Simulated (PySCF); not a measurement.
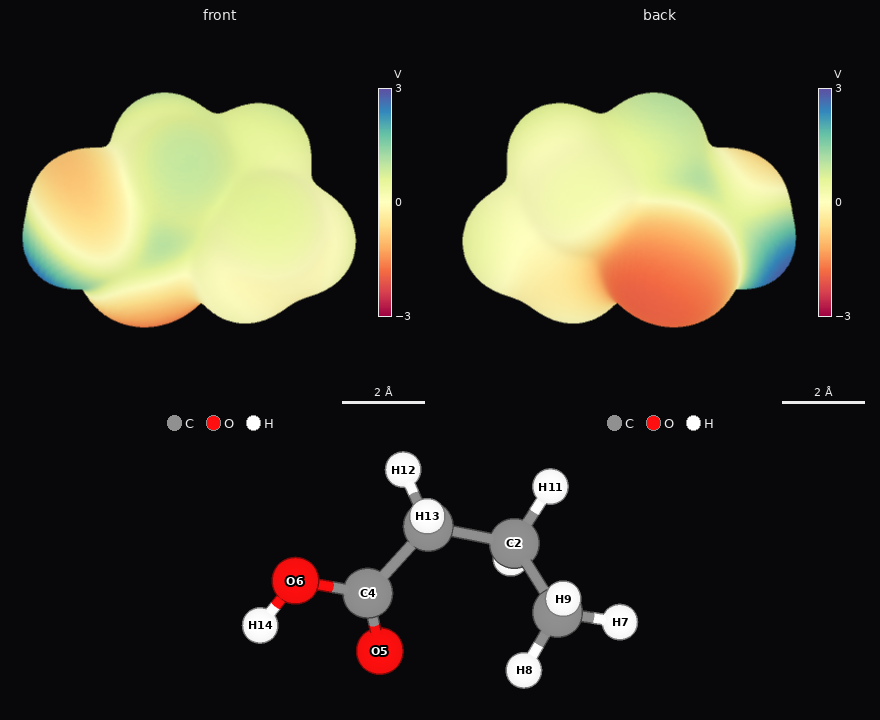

The picture shows: C4H8O2 (SMILES CCCC(=O)O). The molecular electrostatic potential painted on the density surface at 0.002 e/bohr³, seen from the front and from behind; the colour scale runs from red (negative) to blue (positive). The bare structure is drawn below in the same view.

Geometry: PBE0-D3(BJ)/def2-SVP.

All numbers below come from WP04/pcSseg-1, SCF density, in a chloroform solvent model, non-relativistic (PySCF 2.14.0).

The calculation's input:

```
{"job": {"xc": "WP04", "basis": "pcSseg-1", "solvent": "chloroform", "kind": "nmr", "pop": true}, "charge": 0, "multiplicity": 1}
C     -1.587572     0.823680     0.216448
C     -0.999658    -0.548722    -0.073920
C      0.441747    -0.702671     0.383936
C      1.424430     0.103621    -0.422958
O      1.180955     0.701544    -1.438863
O      2.654137     0.070763     0.111161
H     -2.633856     0.886601    -0.118627
H     -1.022680     1.610549    -0.304772
H     -1.570664     1.046455     1.296008
H     -1.047562    -0.750247    -1.156130
H     -1.605278    -1.327137     0.417997
H      0.774412    -1.752966     0.316338
H      0.568218    -0.428400     1.444935
H      3.220540     0.592298    -0.478109
```

Command:

```sh
OMP_NUM_THREADS=1 python ens_run.py task.json out
```

Describe the electrostatic potential map.

Answer. The most negative region (about −1.9 V, or −44 kcal/mol for a unit charge) lies over O5, the most positive (about +2.6 V, or +60 kcal/mol for a unit charge) over H14. O5 is a likely acceptor of a hydrogen bond.

Time and hardware: the WP04/pcSseg-1 NMR shielding run behind this (14 atoms in its input) took 16 s on one thread of Arm Neoverse V2, with a peak memory of 0.79 GiB. The host was shared with other jobs.
